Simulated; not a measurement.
**How methods differ on C6H12O3 (propylene glycol methyl ether acetate (PGMEA))**

C6H12O3: 21 atoms, total charge 0, spin state singlet. SMILES: `COCC(C)OC(C)=O`. Geometry: optimised at r2SCAN/def2-SVP. This is one conformer, not always the lowest.

```xyz
21

C    -1.7224   -2.4798    1.8361
O    -1.2826   -1.8717    0.6516
C    -0.5529   -0.6965    0.8797
C    -0.1275   -0.1368   -0.4674
C     0.7709   -1.0726   -1.2497
O     0.5661    1.0910   -0.1503
C     0.5965    2.0412   -1.1118
C     1.3724    3.2410   -0.6426
O     0.0725    1.9187   -2.1925
H    -2.3910   -1.8133    2.4182
H    -2.2807   -3.3856    1.5605
H    -0.8746   -2.7686    2.4905
H    -1.1621    0.0617    1.4166
H     0.3481   -0.8941    1.5021
H    -1.0213    0.1119   -1.0634
H     1.7034   -1.2625   -0.6940
H     1.0145   -0.6415   -2.2310
H     0.2516   -2.0300   -1.4003
H     0.9815    3.5937    0.3230
H     1.3137    4.0359   -1.3948
H     2.4238    2.9578   -0.4803
```

Each level gives the dissociation energy of the O6–C4 bond into doublet C2H3O2 and doublet C4H9O (shapes relaxed at r2SCAN/def2-SVP, no zero-point term) (eV). The values are calculated.

```
           level                    kind  program  value (eV)  CPU time (all runs)
     HF/def2-SVP            Hartree–Fock  unnamed        3.16                 18 s
  SVWN5/def2-SVP                     LDA  unnamed        4.55                9.8 s
    PBE/def2-SVP                     GGA  unnamed        3.65                 18 s
 r2SCAN/def2-SVP                meta-GGA  unnamed        3.68                 28 s
  B3LYP/def2-SVP           global hybrid  unnamed        3.75                 23 s
PBE0-D4/def2-SVP           global hybrid  unnamed        4.05                 24 s
wB97M-V/def2-SVP  range-separated hybrid  unnamed        4.40                 78 s
RPA@PBE/def2-SVP                     RPA  unnamed        3.78                 32 s
    MP2/def2-SVP     perturbation theory  unnamed        5.71                 24 s
```

The values span 3.16 to 5.71 eV. Spin contamination of the reference (⟨S²⟩ at least 0.1 too high) touches HF/def2-SVP, MP2/def2-SVP. Hartree–Fock misses the correlation of the electron pair that is broken and comes out low. Measured bond enthalpies also hold zero-point and thermal terms, a few tenths of an eV less. Times are those of the runs behind each value, whatever else they computed, on shared processors: orders of magnitude only.

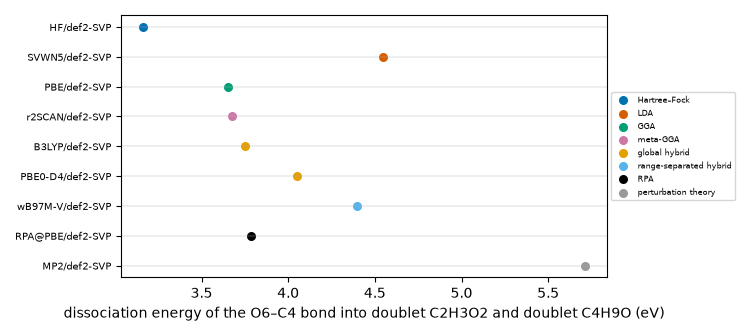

The values of the table, level by level.

Timing: 27 timed runs behind this (inputs of 7 to 21 atoms) took 0.4 to 5.4 s of wall time each (median 1.2 s), on 8 threads of Intel Xeon Platinum 8259CL (Skylake/Cascade Lake). Launch command of the longest: `dft run in.yaml --threads 8 --pin off --max-ram 17400MiB --events-out events.jsonl --progress --plain --runs-dir runs`. The hosts were shared with other jobs. The program was a development build.
